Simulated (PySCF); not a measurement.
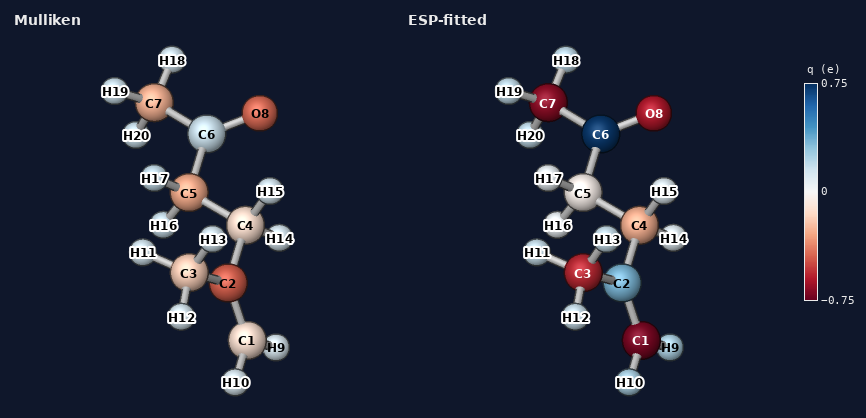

Atomic charges of one calculation by 2 schemes, on one colour scale. The geometry was computed by an optimisation with PBE0-D3(BJ)/def2-SVP. No frequency run is at hand to confirm it as a minimum. Method: PBE0/pcSseg-1 in methanol (IEF-PCM) (PySCF 2.14.0).

### Which scheme gives the most polar picture (largest mean size of the charges)?

The ESP-fitted charges are the largest in size here.

### On which atom do the schemes disagree most?

On C2 (from −0.45 to 0.34 e).

List the charges (e), one line for each set of equivalent atoms.

```
atom  Mulliken  ESP-fitted
  C1     −0.12       −0.70
  C2     −0.45        0.34
  C3     −0.18       −0.56
  C4     −0.12       −0.27
  C5     −0.28       −0.04
  C6      0.16        0.73
  C7     −0.26       −0.67
  O8     −0.42       −0.60
  H9      0.12        0.23
 H10      0.11        0.24
 H11      0.14        0.16
 H12      0.12        0.16
 H13      0.13        0.16
 H14      0.12        0.09
 H15      0.13        0.09
 H16      0.16        0.04
 H17      0.17        0.06
 H18      0.14        0.18
 H19      0.15        0.18
 H20      0.16        0.18
```

Timing: the PBE0/pcSseg-1 NMR shielding run behind this (20 atoms in its input) needed 30 s on one thread of Intel Xeon Platinum 8488C, with a peak memory of 1.1 GiB. The host was shared with other jobs, which can slow a run.
